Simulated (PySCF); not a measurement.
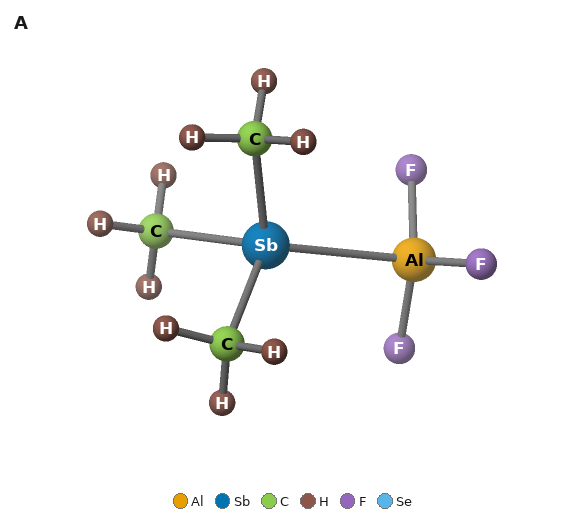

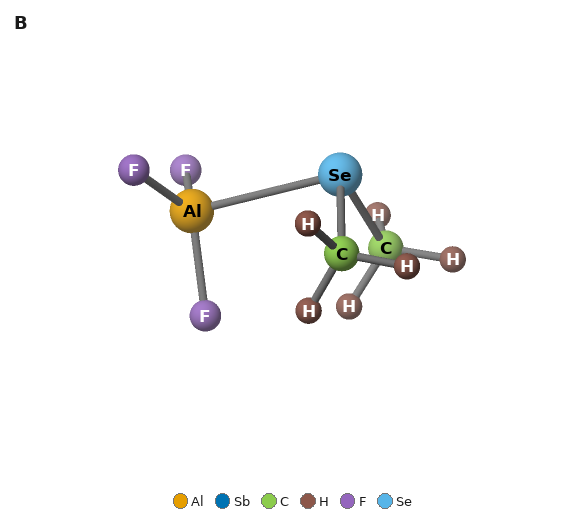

Two related species, optimised with PBE0-D3(BJ)/def2-SVP; properties computed with PySCF 2.14.0. Both: charge 0, singlet.

> Identify both.

A is Al(SbMe3)F3, B is Al(SeMe2)F3.

Compare them. With B3LYP/def2-SVPD, core potentials on Sb: dipole moment (D), HOMO–LUMO gap (eV), HOMO energy (Kohn–Sham orbital) (eV), lowest vertical singlet excitation (eV), mean static polarisability (bohr³). With PBE0-D3(BJ)/def2-SVP: mean Al–F length (Å).

| quantity | A | B |
| --- | --- | --- |
| dipole moment (D) | 7.15 | 5.84 |
| HOMO–LUMO gap (eV) | 7.32 | 7.24 |
| HOMO energy (Kohn–Sham orbital) (eV) | −8.04 | −8.32 |
| lowest vertical singlet excitation (eV) | 6.57 | 6.06 |
| mean static polarisability (bohr³) | 101.4 | 73.0 |
| mean Al–F length (Å) | 1.669 | 1.670 |

Each is one conformer, and no frequency run is at hand to confirm it as a minimum.

Time and hardware: 4 timed runs behind this (inputs of 13 to 17 atoms) took 70 s to 3 min of wall time each, on one thread of Arm Neoverse V1 or Arm Neoverse V2. The hosts were shared with other jobs, which can slow a run.
